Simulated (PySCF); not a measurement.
## Electronic structure of AlCl (charge +1, doublet) in real space

```xyz
2

Al    0.0000    0.0000   -1.1442
Cl    0.0000    0.0000    0.8828
```

Theory: PySCF, PBE0/def2-TZVP, non-relativistic Hamiltonian with scalar-relativistic core potentials where named, at a bond length of 2.027 Å.

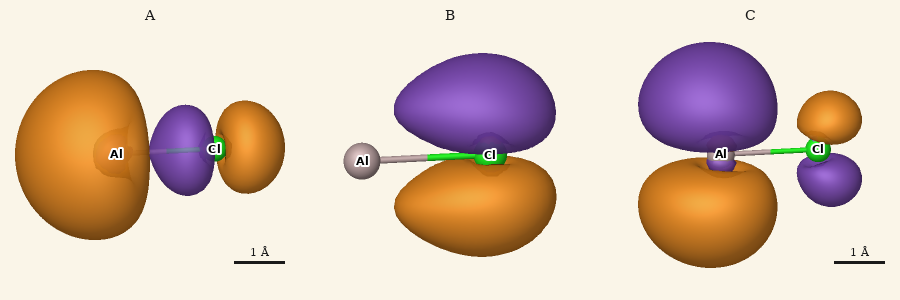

Figure 1. Three frontier α-spin orbitals, each drawn at the value that holds 80 % of its norm (orange and purple are the two phases), in no order; of a degenerate pair one member is drawn.

Question: Label each orbital by symmetry, say whether it is occupied, and order them by energy.

Answer: Orbital B: π, occupied in this spin, −15.87 eV; mainly on Cl (90 %).
Orbital A: σ, occupied in this spin, −14.76 eV; mainly on Al (80 %).
Orbital C: π, empty in this spin, −8.30 eV; mainly on Al (95 %).

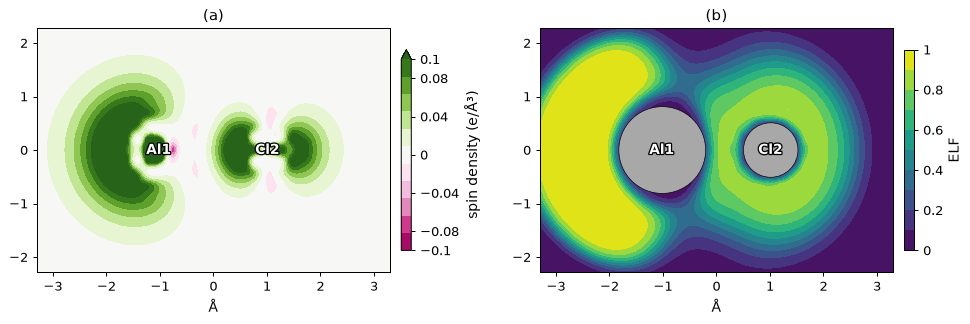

Figure 2. (a) spin density; (b) ELF on a plane that holds the molecular axis. Grey discs cover the atomic cores in the ELF map.

Question: Read the bonding off the picture.

Answer: Atoms in the plane: Al and Cl. Al–Cl (2.03 Å): the ELF peaks at about 0.80 in the valence shell of Cl, 0.9 Å from its nucleus, and is about 0.75 at the midpoint. The ELF also peaks beside Cl2 and Al1, away from the bonds: non-bonding electrons, paired or unpaired. The unpaired spin (1 electron) lies mostly on Al1 (about 0.9) and Cl2 (about 0.1), in electrons by Hirshfeld's partition.
